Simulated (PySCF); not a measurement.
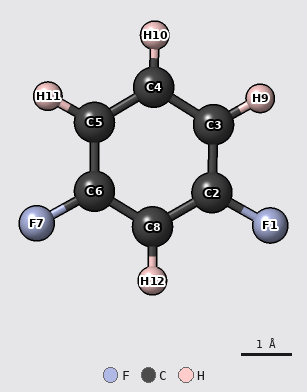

C6H4F2, before the relaxation. Style: ball-and-stick. Shown face on.

The start comes from GFN2-xTB. Its atoms were then displaced at random by about 0.01 Å.

Computed with PBE0-D3(BJ)/def2-SVP geometry optimisation, gas phase in PySCF 2.14.0, density-fitted response routines.

```xyz
12

F    -1.5796   -2.1940   -0.1437
C    -0.7999   -1.0979   -0.0765
C     0.5514   -1.2835    0.0347
C     1.4263   -0.1670    0.1148
C     0.8561    1.1006    0.0646
C    -0.5159    1.2569   -0.0455
F    -1.0293    2.4872   -0.0856
C    -1.3491    0.1713   -0.1246
H     0.9704   -2.2761    0.0943
H     2.4570   -0.3015    0.2212
H     1.4767    1.9794    0.1406
H    -2.4245    0.2964   -0.2034
```

Q: Where does the relaxation end?

A: After 8 geometry steps the energy has fallen by 0.128 eV. H9 moves most after the best rigid fit: 0.035 Å. By element the largest moves are H 0.035 Å, F 0.034 Å, C 0.030 Å. Among the contacts that change: C4–H10 1.045 → 1.092 Å, C3–C4 1.421 → 1.394 Å, C2–C3 1.369 → 1.391 Å, F1–C2 1.347 → 1.330 Å. Among the angles between lasting bonds that change: C3–C4–C5 117.5° → 121.1°, C4–C3–H9 118.7° → 122.0°, F1–C2–C8 121.0° → 118.6°.

Final geometry:

```xyz
12

F    -1.5961   -2.1647   -0.1426
C    -0.7958   -1.1048   -0.0723
C     0.5765   -1.2941    0.0474
C     1.3983   -0.1708    0.1211
C     0.8651    1.1162    0.0770
C    -0.5127    1.2589   -0.0444
F    -1.0396    2.4793   -0.0894
C    -1.3642    0.1628   -0.1210
H     0.9777   -2.3079    0.0805
H     2.4785   -0.3013    0.2158
H     1.4943    2.0053    0.1345
H    -2.4423    0.2930   -0.2156
```

Time and hardware: the PBE0-D3(BJ)/def2-SVP geometry optimisation behind this (12 atoms in its input) needed 55 s of wall time on one thread of Intel Xeon Platinum 8488C, with a peak memory of 0.52 GiB. The host was shared, so the time is rough.
